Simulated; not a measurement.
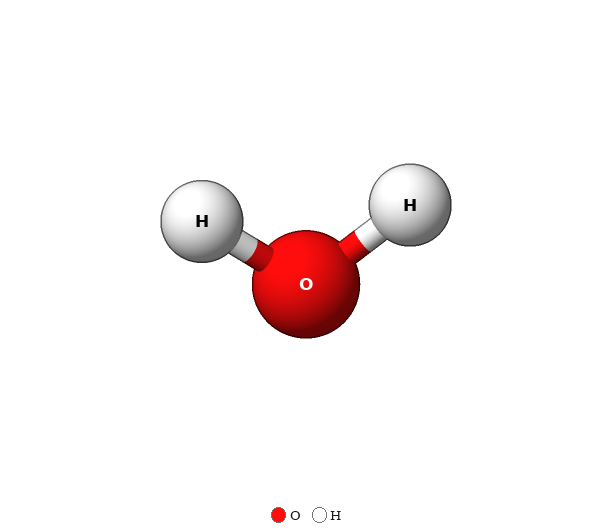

A ball-and-stick model of a molecule. Every bond is drawn as one stick, whatever its order.

The computed structure is the end point of a PBE0-D4/def2-TZVP optimisation.

### Give the formula.

H2O, 3 atoms: 2 hydrogen and 1 oxygen.

### Give the symmetry (Schoenflies symbol).

C2v.

### Count the bonded pairs by element.

2 O–H. Sticks follow a distance rule.

Time and hardware: the PBE0-D4/def2-TZVP relaxation behind this (3 atoms in its input) took 0.45 s on 4 threads of Arm Neoverse V2. The host was shared, so the time is rough. The program was a development build.
